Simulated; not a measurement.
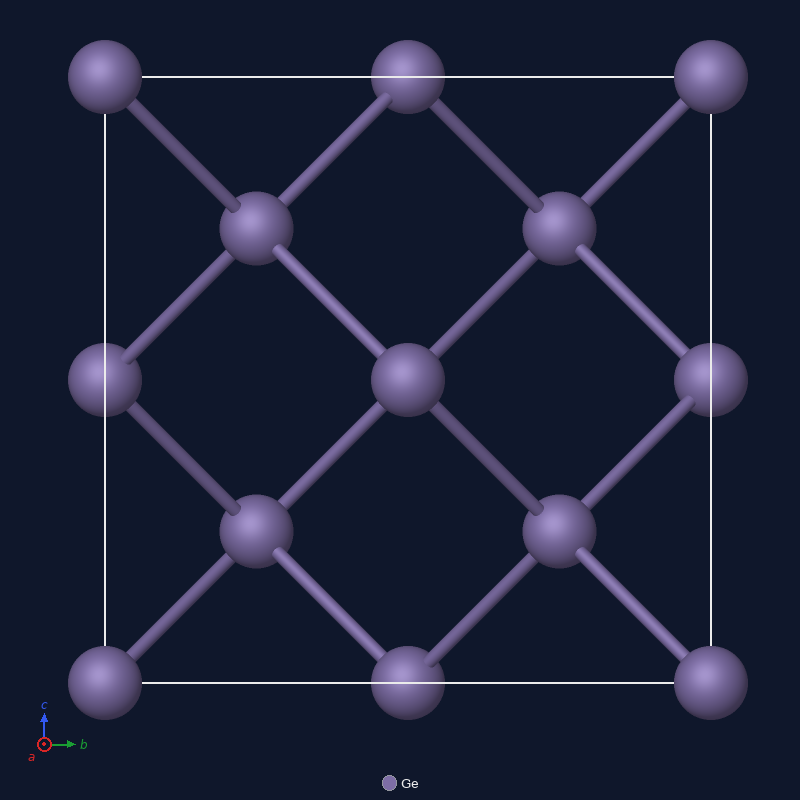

The figure gives a ball-and-stick picture of the atoms, viewed along the a axis. Atoms at the boundary of the conventional unit cell (the box) are drawn once for each face, edge or corner they touch.

Lattice: a = 5.76 Å, b = 5.76 Å, c = 5.76 Å, α = 90.00°, β = 90.00°, γ = 90.00°.

Contacts drawn as bonds: Ge–Ge up to 2.79 Å (cut-off distances).

The composition is Ge.

Question: Give the crystal system and centring.

Answer: Face-centred cubic.

Question: What surrounds each Ge atom?

Answer: Four Ge in a tetrahedral arrangement at about 2.5 Å.

Question: Is the bonded network molecular, chain-like, layered or three-dimensional?

Answer: The bonds build a three-dimensional framework.

The cell started as the standard structure of this element. The cell was then strained or its atoms displaced on purpose. It went into a calculation with the program.

A run of the PBE single point with spin-orbit coupling behind this (2 atoms in its input) took 9.7 s of wall time on 4 threads (processor not recorded). The program was a development build.
